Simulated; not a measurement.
Molecular dynamics of C₂H₆Cl₂Ga (part 1 of 3)

C₂H₆Cl₂Ga, multiplicity 2, computed with UKS PBE/def2-SVP.

It belongs to a series of runs on one base structure; here: dynamics from the highest image of the converged band. Figures and captions count atoms from 1; the log counts them from 0 in places.

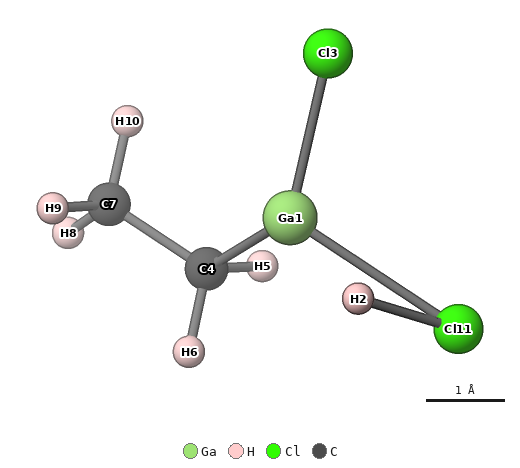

Fig. 1: The starting structure (ball-and-stick view, seen at a tilt; atoms are numbered from 1 in the order of the input). Sticks mark near contacts.

### Input file
```yaml
crystal:
  periodic: [false, false, false]
  atoms:
    - { symbol: Ga, position_ang: [0.104442, 0.138406, 0.043817] }
    - { symbol: H, position_ang: [0.321548, 0.852246, 1.65869] }
    - { symbol: Cl, position_ang: [1.910115, -0.858131, -0.677896] }
    - { symbol: C, position_ang: [-1.640483, -0.024191, -0.908688] }
    - { symbol: H, position_ang: [-1.984929, -1.048197, -0.646574] }
    - { symbol: H, position_ang: [-2.341115, 0.688762, -0.428916] }
    - { symbol: C, position_ang: [-1.538092, 0.178296, -2.421618] }
    - { symbol: H, position_ang: [-2.522579, 0.01453, -2.909752] }
    - { symbol: H, position_ang: [-1.21377, 1.206218, -2.683656] }
    - { symbol: H, position_ang: [-0.818266, -0.524269, -2.888167] }
    - { symbol: Cl, position_ang: [-0.197372, -0.345266, 2.593058] }
magnetization:
  spin_polarized: true
  initial_magnetization: 1
basis:
  gaussian: { orbitals: def2-SVP }
hamiltonian:
  xc: pbe
md:
  timestep: 0.5
  n_steps: 200
  ensemble: nve
  temperature: 300.0
  initial_velocities: maxwell_boltzmann
  seed: 9317
```

Launched with:
```bash
dft run input.yaml --threads 4 --pin off --max-ram 5120MiB --backend cpu --events-out ev --progress --plain --runs-dir out
```

### The program's output
```
Engine: dft, aarch64-unknown-linux-gnu
Functional definition: PBE
  parameter kappa = 0.804
  parameter beta = 0.06672455060314922
  exchange = pbe_x(kappa = kappa, mu = beta*pi^2/3)
  correlation = pbe_c(beta = beta)
1409 factors; their error is unknown
mean field evaluation 1: about -79547.3799 eV, gradient 4.8e1 eV
mean field evaluation 2: about -79484.6615 eV, gradient 1.0e2 eV
mean field evaluation 4: about -79557.7976 eV, gradient 1.2e1 eV
mean field evaluation 8: about -79558.5189 eV, gradient 3.1e-1 eV
mean field evaluation 16: about -79558.4486 eV, gradient 2.2e-3 eV
mean field -79558.44864360 eV, -2923.7190609990 hartree, gradient 2.7e-5 eV, S^2 0.751205; 0 other end points of the search recorded, 0 dependent functions left out
the calculation of the forces begins
reference -79558.44868401 eV, -2923.7190624839 hartree; 42, 41 occupied and 84, 85 virtual orbitals, 1409 factors
md step     0: t =     0.00 fs  T =   300.0 K  F+E_penalty+E_count = -79558.44864360 eV  E_kin = 0.349002 eV  conserved = -79558.09964160 eV  (33 SCF iters)
these checks for a lower state are left out or cut short: starts, cluster_reference, orbital_swaps, neighbouring_geometries, increment
1409 factors; their error is unknown
mean field -79558.44115595 eV, -2923.7187858329 hartree, gradient 1.4e-5 eV, S^2 0.751203; 0 other end points of the search recorded, 0 dependent functions left out
the calculation of the forces begins
reference -79558.44119639 eV, -2923.7187873190 hartree; 42, 41 occupied and 84, 85 virtual orbitals, 1409 factors
md step     1: t =     0.50 fs  T =   293.7 K  F+E_penalty+E_count = -79558.44115595 eV  E_kin = 0.341695 eV  conserved = -79558.09946067 eV  (33 SCF iters)
[... from here on the SCF iterations and repeated set-up lines of each step are left out, up to the last step ...]
md step     2: t =     1.00 fs  T =   276.4 K  F+E_penalty+E_count = -79558.42069797 eV  E_kin = 0.321576 eV  conserved = -79558.09912154 eV  (33 SCF iters)
md step     3: t =     1.50 fs  T =   252.4 K  F+E_penalty+E_count = -79558.39239055 eV  E_kin = 0.293657 eV  conserved = -79558.09873392 eV  (33 SCF iters)
md step     4: t =     2.00 fs  T =   226.8 K  F+E_penalty+E_count = -79558.36223080 eV  E_kin = 0.263835 eV  conserved = -79558.09839571 eV  (33 SCF iters)
md step     5: t =     2.50 fs  T =   204.0 K  F+E_penalty+E_count = -79558.33552762 eV  E_kin = 0.237352 eV  conserved = -79558.09817580 eV  (33 SCF iters)
md step     6: t =     3.00 fs  T =   187.1 K  F+E_penalty+E_count = -79558.31577950 eV  E_kin = 0.217673 eV  conserved = -79558.09810669 eV  (33 SCF iters)
md step     7: t =     3.50 fs  T =   177.0 K  F+E_penalty+E_count = -79558.30413122 eV  E_kin = 0.205947 eV  conserved = -79558.09818431 eV  (33 SCF iters)
md step     8: t =     4.00 fs  T =   172.8 K  F+E_penalty+E_count = -79558.29940746 eV  E_kin = 0.201030 eV  conserved = -79558.09837735 eV  (34 SCF iters)
md step     9: t =     4.50 fs  T =   171.9 K  F+E_penalty+E_count = -79558.29860189 eV  E_kin = 0.199964 eV  conserved = -79558.09863764 eV  (33 SCF iters)
md step    10: t =     5.00 fs  T =   170.9 K  F+E_penalty+E_count = -79558.29766534 eV  E_kin = 0.198760 eV  conserved = -79558.09890572 eV  (34 SCF iters)
md step    11: t =     5.50 fs  T =   166.2 K  F+E_penalty+E_count = -79558.29248547 eV  E_kin = 0.193372 eV  conserved = -79558.09911314 eV  (34 SCF iters)
md step    12: t =     6.00 fs  T =   155.4 K  F+E_penalty+E_count = -79558.28000675 eV  E_kin = 0.180822 eV  conserved = -79558.09918473 eV  (35 SCF iters)
md step    13: t =     6.50 fs  T =   137.8 K  F+E_penalty+E_count = -79558.25940882 eV  E_kin = 0.160352 eV  conserved = -79558.09905656 eV  (34 SCF iters)
md step    14: t =     7.00 fs  T =   115.5 K  F+E_penalty+E_count = -79558.23303837 eV  E_kin = 0.134323 eV  conserved = -79558.09871539 eV  (34 SCF iters)
md step    15: t =     7.50 fs  T =    93.0 K  F+E_penalty+E_count = -79558.20648913 eV  E_kin = 0.108243 eV  conserved = -79558.09824604 eV  (34 SCF iters)
md step    16: t =     8.00 fs  T =    76.8 K  F+E_penalty+E_count = -79558.18718852 eV  E_kin = 0.089354 eV  conserved = -79558.09783410 eV  (34 SCF iters)
md step    17: t =     8.50 fs  T =    72.1 K  F+E_penalty+E_count = -79558.18152493 eV  E_kin = 0.083839 eV  conserved = -79558.09768618 eV  (26 SCF iters)
md step    18: t =     9.00 fs  T =    80.7 K  F+E_penalty+E_count = -79558.19175381 eV  E_kin = 0.093857 eV  conserved = -79558.09789686 eV  (27 SCF iters)
md step    19: t =     9.50 fs  T =    99.9 K  F+E_penalty+E_count = -79558.21461281 eV  E_kin = 0.116239 eV  conserved = -79558.09837373 eV  (35 SCF iters)
md step    20: t =    10.00 fs  T =   123.6 K  F+E_penalty+E_count = -79558.24270701 eV  E_kin = 0.143811 eV  conserved = -79558.09889571 eV  (34 SCF iters)
md step    21: t =    10.50 fs  T =   144.9 K  F+E_penalty+E_count = -79558.26782755 eV  E_kin = 0.168577 eV  conserved = -79558.09925078 eV  (33 SCF iters)
md step    22: t =    11.00 fs  T =   158.9 K  F+E_penalty+E_count = -79558.28420455 eV  E_kin = 0.184867 eV  conserved = -79558.09933791 eV  (33 SCF iters)
md step    23: t =    11.50 fs  T =   164.2 K  F+E_penalty+E_count = -79558.29015000 eV  E_kin = 0.190970 eV  conserved = -79558.09918011 eV  (33 SCF iters)
md step    24: t =    12.00 fs  T =   162.4 K  F+E_penalty+E_count = -79558.28781496 eV  E_kin = 0.188938 eV  conserved = -79558.09887706 eV  (33 SCF iters)
md step    25: t =    12.50 fs  T =   157.4 K  F+E_penalty+E_count = -79558.28171401 eV  E_kin = 0.183165 eV  conserved = -79558.09854899 eV  (35 SCF iters)
md step    26: t =    13.00 fs  T =   153.5 K  F+E_penalty+E_count = -79558.27687975 eV  E_kin = 0.178587 eV  conserved = -79558.09829296 eV  (35 SCF iters)
md step    27: t =    13.50 fs  T =   154.0 K  F+E_penalty+E_count = -79558.27731323 eV  E_kin = 0.179148 eV  conserved = -79558.09816522 eV  (34 SCF iters)
md step    28: t =    14.00 fs  T =   160.6 K  F+E_penalty+E_count = -79558.28505711 eV  E_kin = 0.186878 eV  conserved = -79558.09817926 eV  (33 SCF iters)
md step    29: t =    14.50 fs  T =   173.3 K  F+E_penalty+E_count = -79558.29994161 eV  E_kin = 0.201627 eV  conserved = -79558.09831471 eV  (34 SCF iters)
md step    30: t =    15.00 fs  T =   190.3 K  F+E_penalty+E_count = -79558.31986205 eV  E_kin = 0.221327 eV  conserved = -79558.09853537 eV  (34 SCF iters)
md step    31: t =    15.50 fs  T =   208.5 K  F+E_penalty+E_count = -79558.34135421 eV  E_kin = 0.242556 eV  conserved = -79558.09879868 eV  (33 SCF iters)
md step    32: t =    16.00 fs  T =   224.6 K  F+E_penalty+E_count = -79558.36029633 eV  E_kin = 0.261237 eV  conserved = -79558.09905954 eV  (33 SCF iters)
md step    33: t =    16.50 fs  T =   235.0 K  F+E_penalty+E_count = -79558.37267248 eV  E_kin = 0.273407 eV  conserved = -79558.09926574 eV  (33 SCF iters)
md step    34: t =    17.00 fs  T =   237.3 K  F+E_penalty+E_count = -79558.37543709 eV  E_kin = 0.276081 eV  conserved = -79558.09935571 eV  (33 SCF iters)
md step    35: t =    17.50 fs  T =   230.6 K  F+E_penalty+E_count = -79558.36748830 eV  E_kin = 0.268219 eV  conserved = -79558.09926938 eV  (33 SCF iters)
md step    36: t =    18.00 fs  T =   216.2 K  F+E_penalty+E_count = -79558.35054441 eV  E_kin = 0.251561 eV  conserved = -79558.09898309 eV  (33 SCF iters)
md step    37: t =    18.50 fs  T =   198.4 K  F+E_penalty+E_count = -79558.32938955 eV  E_kin = 0.230833 eV  conserved = -79558.09855693 eV  (33 SCF iters)
md step    38: t =    19.00 fs  T =   182.8 K  F+E_penalty+E_count = -79558.31082993 eV  E_kin = 0.212680 eV  conserved = -79558.09814977 eV  (33 SCF iters)
md step    39: t =    19.50 fs  T =   174.7 K  F+E_penalty+E_count = -79558.30120898 eV  E_kin = 0.203250 eV  conserved = -79558.09795928 eV  (32 SCF iters)
md step    40: t =    20.00 fs  T =   176.5 K  F+E_penalty+E_count = -79558.30343433 eV  E_kin = 0.205335 eV  conserved = -79558.09809930 eV  (33 SCF iters)
md step    41: t =    20.50 fs  T =   186.4 K  F+E_penalty+E_count = -79558.31530807 eV  E_kin = 0.216796 eV  conserved = -79558.09851166 eV  (34 SCF iters)
md step    42: t =    21.00 fs  T =   198.9 K  F+E_penalty+E_count = -79558.33041542 eV  E_kin = 0.231418 eV  conserved = -79558.09899783 eV  (34 SCF iters)
md step    43: t =    21.50 fs  T =   207.8 K  F+E_penalty+E_count = -79558.34110657 eV  E_kin = 0.241762 eV  conserved = -79558.09934411 eV  (33 SCF iters)
md step    44: t =    22.00 fs  T =   208.3 K  F+E_penalty+E_count = -79558.34176405 eV  E_kin = 0.242333 eV  conserved = -79558.09943138 eV  (34 SCF iters)
md step    45: t =    22.50 fs  T =   198.9 K  F+E_penalty+E_count = -79558.33070483 eV  E_kin = 0.231441 eV  conserved = -79558.09926343 eV  (34 SCF iters)
md step    46: t =    23.00 fs  T =   181.6 K  F+E_penalty+E_count = -79558.31021657 eV  E_kin = 0.211283 eV  conserved = -79558.09893327 eV  (33 SCF iters)
md step    47: t =    23.50 fs  T =   160.4 K  F+E_penalty+E_count = -79558.28521392 eV  E_kin = 0.186653 eV  conserved = -79558.09856119 eV  (33 SCF iters)
md step    48: t =    24.00 fs  T =   140.2 K  F+E_penalty+E_count = -79558.26138222 eV  E_kin = 0.163130 eV  conserved = -79558.09825265 eV  (34 SCF iters)
md step    49: t =    24.50 fs  T =   125.0 K  F+E_penalty+E_count = -79558.24351373 eV  E_kin = 0.145442 eV  conserved = -79558.09807204 eV  (34 SCF iters)
md step    50: t =    25.00 fs  T =   117.3 K  F+E_penalty+E_count = -79558.23445330 eV  E_kin = 0.136415 eV  conserved = -79558.09803844 eV  (34 SCF iters)
md step    51: t =    25.50 fs  T =   117.4 K  F+E_penalty+E_count = -79558.23474941 eV  E_kin = 0.136614 eV  conserved = -79558.09813529 eV  (35 SCF iters)
md step    52: t =    26.00 fs  T =   124.3 K  F+E_penalty+E_count = -79558.24287883 eV  E_kin = 0.144552 eV  conserved = -79558.09832669 eV  (34 SCF iters)
md step    53: t =    26.50 fs  T =   135.2 K  F+E_penalty+E_count = -79558.25580851 eV  E_kin = 0.157239 eV  conserved = -79558.09856976 eV  (35 SCF iters)
md step    54: t =    27.00 fs  T =   146.9 K  F+E_penalty+E_count = -79558.26969706 eV  E_kin = 0.170877 eV  conserved = -79558.09881956 eV  (34 SCF iters)
md step    55: t =    27.50 fs  T =   156.1 K  F+E_penalty+E_count = -79558.28065144 eV  E_kin = 0.181625 eV  conserved = -79558.09902629 eV  (34 SCF iters)
md step    56: t =    28.00 fs  T =   160.3 K  F+E_penalty+E_count = -79558.28555895 eV  E_kin = 0.186427 eV  conserved = -79558.09913157 eV  (34 SCF iters)
md step    57: t =    28.50 fs  T =   158.1 K  F+E_penalty+E_count = -79558.28300982 eV  E_kin = 0.183931 eV  conserved = -79558.09907885 eV  (34 SCF iters)
md step    58: t =    29.00 fs  T =   150.7 K  F+E_penalty+E_count = -79558.27413634 eV  E_kin = 0.175295 eV  conserved = -79558.09884181 eV  (34 SCF iters)
md step    59: t =    29.50 fs  T =   141.4 K  F+E_penalty+E_count = -79558.26291144 eV  E_kin = 0.164443 eV  conserved = -79558.09846854 eV  (34 SCF iters)
md step    60: t =    30.00 fs  T =   135.1 K  F+E_penalty+E_count = -79558.25529626 eV  E_kin = 0.157197 eV  conserved = -79558.09809974 eV  (35 SCF iters)
md step    61: t =    30.50 fs  T =   136.8 K  F+E_penalty+E_count = -79558.25703129 eV  E_kin = 0.159111 eV  conserved = -79558.09792022 eV  (35 SCF iters)
md step    62: t =    31.00 fs  T =   148.5 K  F+E_penalty+E_count = -79558.27084811 eV  E_kin = 0.172800 eV  conserved = -79558.09804795 eV  (34 SCF iters)
md step    63: t =    31.50 fs  T =   168.7 K  F+E_penalty+E_count = -79558.29473351 eV  E_kin = 0.196290 eV  conserved = -79558.09844328 eV  (33 SCF iters)
md step    64: t =    32.00 fs  T =   192.2 K  F+E_penalty+E_count = -79558.32254496 eV  E_kin = 0.223621 eV  conserved = -79558.09892435 eV  (33 SCF iters)
md step    65: t =    32.50 fs  T =   212.7 K  F+E_penalty+E_count = -79558.34673635 eV  E_kin = 0.247456 eV  conserved = -79558.09928039 eV  (33 SCF iters)
md step    66: t =    33.00 fs  T =   225.4 K  F+E_penalty+E_count = -79558.36155074 eV  E_kin = 0.262162 eV  conserved = -79558.09938856 eV  (33 SCF iters)
md step    67: t =    33.50 fs  T =   228.4 K  F+E_penalty+E_count = -79558.36497229 eV  E_kin = 0.265722 eV  conserved = -79558.09925052 eV  (34 SCF iters)
md step    68: t =    34.00 fs  T =   223.4 K  F+E_penalty+E_count = -79558.35879789 eV  E_kin = 0.259837 eV  conserved = -79558.09896101 eV  (34 SCF iters)
md step    69: t =    34.50 fs  T =   213.7 K  F+E_penalty+E_count = -79558.34726163 eV  E_kin = 0.248617 eV  conserved = -79558.09864471 eV  (33 SCF iters)
md step    70: t =    35.00 fs  T =   203.5 K  F+E_penalty+E_count = -79558.33514145 eV  E_kin = 0.236738 eV  conserved = -79558.09840306 eV  (34 SCF iters)
md step    71: t =    35.50 fs  T =   195.9 K  F+E_penalty+E_count = -79558.32617579 eV  E_kin = 0.227890 eV  conserved = -79558.09828559 eV  (33 SCF iters)
md step    72: t =    36.00 fs  T =   192.5 K  F+E_penalty+E_count = -79558.32223696 eV  E_kin = 0.223945 eV  conserved = -79558.09829229 eV  (34 SCF iters)
md step    73: t =    36.50 fs  T =   193.3 K  F+E_penalty+E_count = -79558.32327143 eV  E_kin = 0.224879 eV  conserved = -79558.09839236 eV  (33 SCF iters)
md step    74: t =    37.00 fs  T =   197.0 K  F+E_penalty+E_count = -79558.32774040 eV  E_kin = 0.229194 eV  conserved = -79558.09854639 eV  (33 SCF iters)
md step    75: t =    37.50 fs  T =   201.6 K  F+E_penalty+E_count = -79558.33322776 eV  E_kin = 0.234507 eV  conserved = -79558.09872034 eV  (34 SCF iters)
md step    76: t =    38.00 fs  T =   204.7 K  F+E_penalty+E_count = -79558.33699752 eV  E_kin = 0.238110 eV  conserved = -79558.09888730 eV  (33 SCF iters)
md step    77: t =    38.50 fs  T =   204.1 K  F+E_penalty+E_count = -79558.33646157 eV  E_kin = 0.237441 eV  conserved = -79558.09902032 eV  (33 SCF iters)
md step    78: t =    39.00 fs  T =   198.2 K  F+E_penalty+E_count = -79558.32964837 eV  E_kin = 0.230564 eV  conserved = -79558.09908424 eV  (33 SCF iters)
md step    79: t =    39.50 fs  T =   186.3 K  F+E_penalty+E_count = -79558.31576917 eV  E_kin = 0.216731 eV  conserved = -79558.09903786 eV  (35 SCF iters)
md step    80: t =    40.00 fs  T =   169.3 K  F+E_penalty+E_count = -79558.29582779 eV  E_kin = 0.196973 eV  conserved = -79558.09885443 eV  (34 SCF iters)
md step    81: t =    40.50 fs  T =   149.9 K  F+E_penalty+E_count = -79558.27295914 eV  E_kin = 0.174404 eV  conserved = -79558.09855531 eV  (35 SCF iters)
md step    82: t =    41.00 fs  T =   132.2 K  F+E_penalty+E_count = -79558.25200102 eV  E_kin = 0.153766 eV  conserved = -79558.09823491 eV  (35 SCF iters)
md step    83: t =    41.50 fs  T =   120.3 K  F+E_penalty+E_count = -79558.23798960 eV  E_kin = 0.139952 eV  conserved = -79558.09803720 eV  (35 SCF iters)
md step    84: t =    42.00 fs  T =   116.8 K  F+E_penalty+E_count = -79558.23397796 eV  E_kin = 0.135902 eV  conserved = -79558.09807560 eV  (34 SCF iters)
md step    85: t =    42.50 fs  T =   121.2 K  F+E_penalty+E_count = -79558.23937004 eV  E_kin = 0.141023 eV  conserved = -79558.09834699 eV  (34 SCF iters)
md step    86: t =    43.00 fs  T =   130.0 K  F+E_penalty+E_count = -79558.24999798 eV  E_kin = 0.151278 eV  conserved = -79558.09872007 eV  (35 SCF iters)
md step    87: t =    43.50 fs  T =   138.5 K  F+E_penalty+E_count = -79558.26010096 eV  E_kin = 0.161087 eV  conserved = -79558.09901361 eV  (33 SCF iters)
md step    88: t =    44.00 fs  T =   142.6 K  F+E_penalty+E_count = -79558.26505117 eV  E_kin = 0.165947 eV  conserved = -79558.09910415 eV  (34 SCF iters)
md step    89: t =    44.50 fs  T =   141.2 K  F+E_penalty+E_count = -79558.26326018 eV  E_kin = 0.164280 eV  conserved = -79558.09897980 eV  (34 SCF iters)
```

Run time: the PBE/def2-SVP dynamics run behind this (11 atoms in its input) took 7.1 min on 4 threads of Arm Neoverse V2, with a peak memory of 0.22 GiB. The host was shared, and the program was a development build.
